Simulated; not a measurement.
BH$_{3}$O

Input file:

```
crystal:
  periodic: [false, false, false]
  atoms:
    - { symbol: B, position_ang: [0.0, 0.0, 0.0] }
    - { symbol: H, position_ang: [0.0, 0.0, 1.19] }
    - { symbol: O, position_ang: [1.2211, 0.0, -0.705] }
    - { symbol: H, position_ang: [1.5209, -0.9519, -0.8599] }
    - { symbol: H, position_ang: [-1.0305, 0.0, -0.595] }
basis:
  gaussian: { orbitals: def2-TZVP }
hamiltonian:
  xc: pbe0
  dispersion: d4
relax:
  f_tol: 0.02
  max_steps: 40
output:
  orbitals: {}
```

Launched as:

```sh
dft run input.yaml --threads 1 --pin off --max-ram 2048MiB --backend cpu --events-out ev --progress --plain --runs-dir out
```

The fields are those of the run's last geometry, not of the input's.

Theory: RKS PBE0-D4/def2-TZVP.

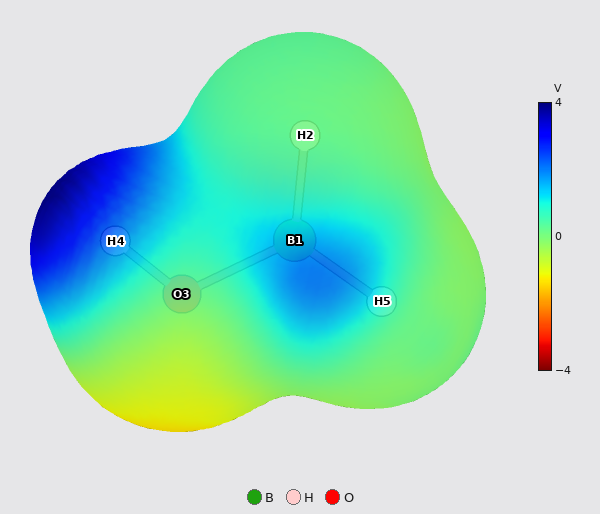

Figure 1. The molecular electrostatic potential painted on the density surface at 0.004 e/bohr³, seen at a tilt; the colour scale runs from red (negative) to blue (positive).

Where is the surface potential most negative and most positive?

Answer. The most negative region (about −1.3 V) lies over O3, the most positive (about +3.9 V) over H4. O3 is a likely acceptor of a hydrogen bond.

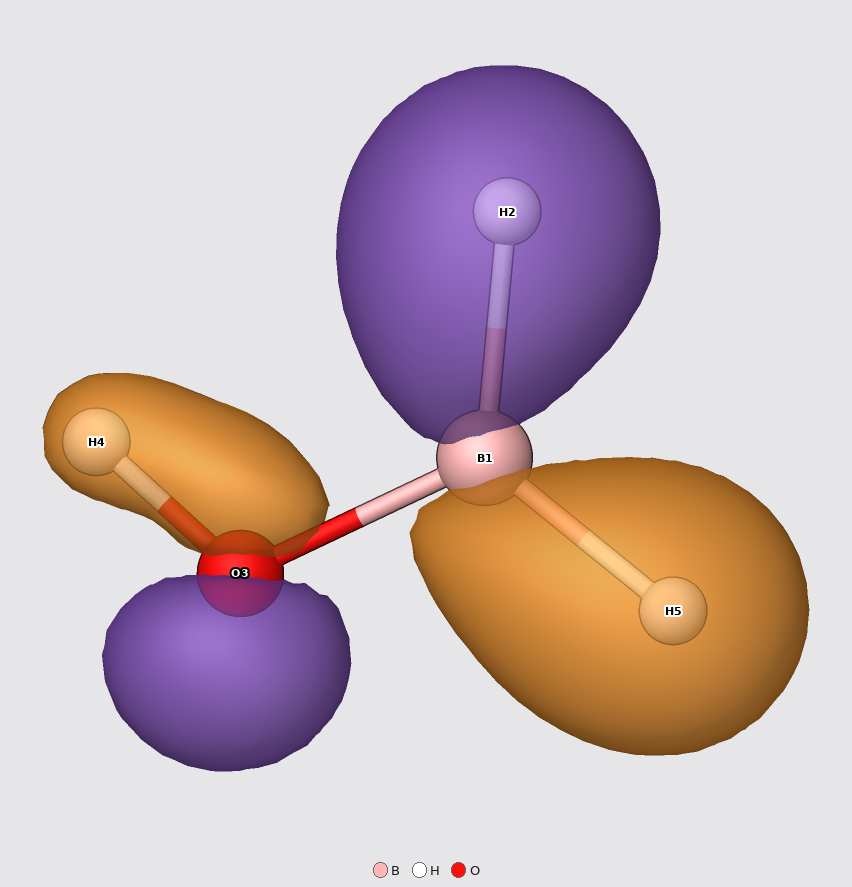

Figure 2. The HOMO at ±0.2 Å⁻³ᐟ² (orange and purple are the two phases), seen at a tilt.

Where does this orbital lie, and at what energy?

Answer. By Hirshfeld shares it lies mainly on B1 (about 30 %), H2 (about 25 %), O3 (about 20 %) and H5 (about 20 %); it is symmetric in the molecular plane (an in-plane orbital: σ, lone-pair or in-plane π type). Its energy is −8.86 eV.

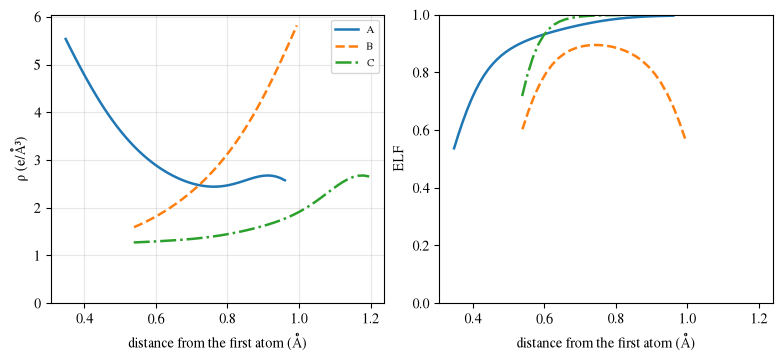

Figure 3. Electron density and electron localisation function along straight lines between neighbouring atoms. The curves leave out the atomic cores.

Which curve belongs to which contact (B–H, B–O and O–H)? The first atom named is at distance zero.

Answer. Curve A: O–H (0.96 Å): ρ at the midpoint is about 3.8 e/Å³; the ELF climbs to about 1 towards the hydrogen, as it does in any bond to H: a covalent bond by its length. Curve B: B–O (1.35 Å): ρ at the midpoint is about 2.2 e/Å³; the ELF peaks at about 0.90 between the atoms; a polar covalent bond. Curve C: B–H (1.20 Å): the density is about 1.3 e/Å³ at the midpoint; the ELF climbs to about 1 towards the hydrogen (an ordinary covalent bond to hydrogen).

The PBE0-D4/def2-TZVP relaxation behind this (5 atoms in its input) took 11 s (wall time) on one thread of Arm Neoverse V1, with a peak memory of 0.1 GiB. The host was shared, and the program was a development build.
